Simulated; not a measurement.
```sh
dft run in.yaml --threads 2 --pin off --events-out ev --progress --plain --max-ram 4352MiB
```

```yaml
crystal:
  periodic: [false, false, false]
  atoms:
    - {symbol: Cl, position_ang: [-1.837899, -0.566172, -0.297058]}
    - {symbol: Si, position_ang: [-0.029158, 0.148540, -0.053269]}
    - {symbol: I, position_ang: [1.693961, -1.137204, 0.785195]}
    - {symbol: H, position_ang: [0.173096, 1.554835, -0.434870]}
basis:
  gaussian: {orbitals: def2-TZVPP}
total_charge: 1
hamiltonian: {xc: r2scan, dispersion: d4}
```

Work out the structure from the coordinates.

The species is ClHISi(+). The point group is Cs. All atoms lie on one plane. Coordination: 1 Si trigonal planar.

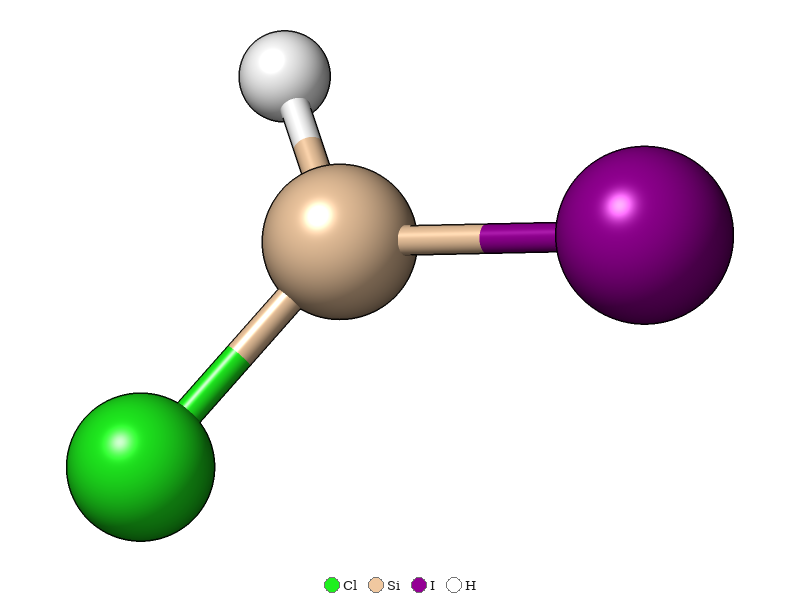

Cost: the r2SCAN-D4/def2-TZVPP run behind this (4 atoms in its input) needed 3.3 s of wall time on 2 threads of Arm Neoverse V1. The host was shared, so the time is rough. The program was a development build.
